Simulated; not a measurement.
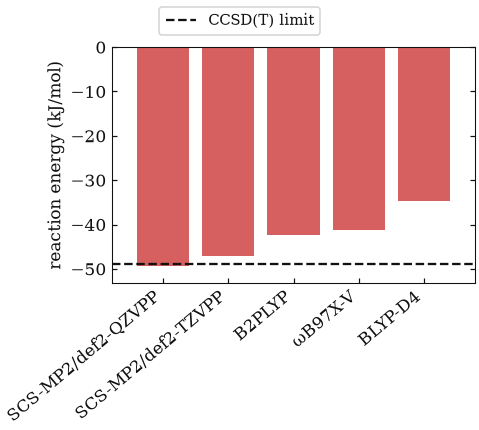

Electronic reaction energy of CH₈GaNSi (C[SiH](N)[GaH2]) + P₂H₄ (PP) → GaP₂H₅ (P[PH][GaH2]) + CH₇NSi (C[SiH2]N) (SMILES in brackets) at several levels (functionals in def2-TZVPP unless a basis is named), isolated molecules at PBE0-D4 triple-zeta geometries, minima by their frequencies, no zero-point or thermal terms. The line is frozen-core CCSD(T) at the basis limit (MP2 extrapolated from triple and quadruple zeta, plus CCSD(T) less MP2 in a smaller set). B2PLYP holds a correlation term that converges slowly with the basis, so part of the distance to the limit is basis error. No dispersion term is added to B2PLYP. The distance of SCS-MP2/def2-QZVPP and SCS-MP2/def2-TZVPP to the limit includes basis error.

Question: What do zero-point energy and temperature add?

Answer: Zero-point change 1.9 kJ/mol; at 298.15 K and 1 bar the CCSD(T) limit plus thermal terms gives an enthalpy of reaction of −48.8 and a free energy of −45.2 kJ/mol (harmonic PBE0-D4 modes, ideal gas).

Question: What range do the values span, the line included?

Answer: From −49.3 kJ/mol (SCS-MP2/def2-QZVPP) to −34.7 kJ/mol (BLYP-D4).

Known limits of this run: no scalar relativity up to krypton; outer-core shells are correlated without core-valence functions, which makes the correlated values less sure.
